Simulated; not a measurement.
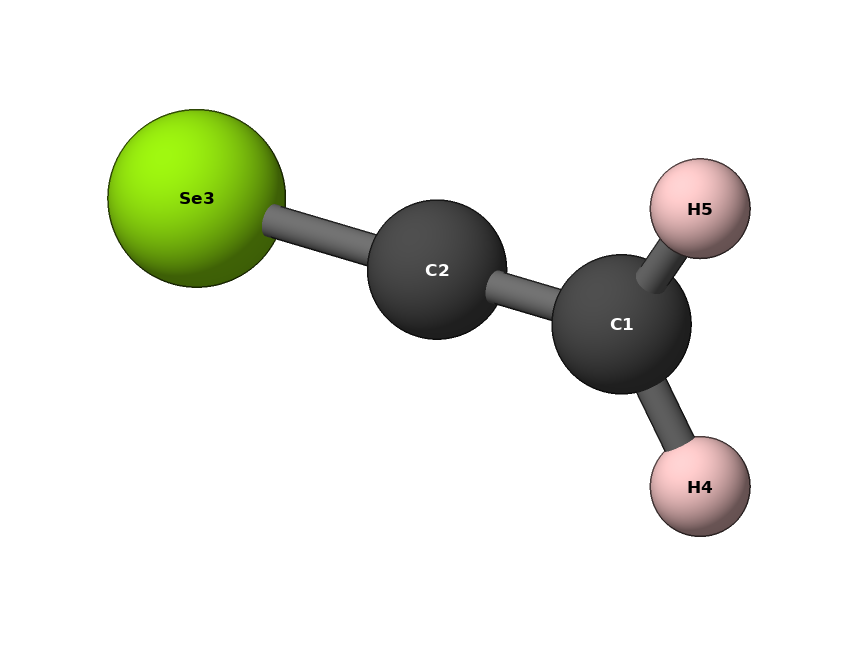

The questions are on Mulliken charges. The computed structure is the end point of a PBE0-D4/def2-TZVP optimisation. No frequency run is at hand to confirm it as a minimum. Level of theory: RKS PBE0-D4/def2-TZVP.

> Which atom carries the highest charge (most positive or least negative)?

H4, H5 (0.17 e).

> And the lowest?

C1 (−0.30 e).

Give the Mulliken charges atom by atom.

```csv
atom,value (e)
C1,−0.30
C2,−0.04
Se3,0.01
H4,0.17
H5,0.17
```

Mulliken values depend strongly on the basis set and can even reverse the polarity of a bond.

Time and hardware: the PBE0-D4/def2-TZVP run behind this (5 atoms in its input) took 9 s on 2 threads of Arm Neoverse V2. The host was shared with other jobs. The program was a development build.
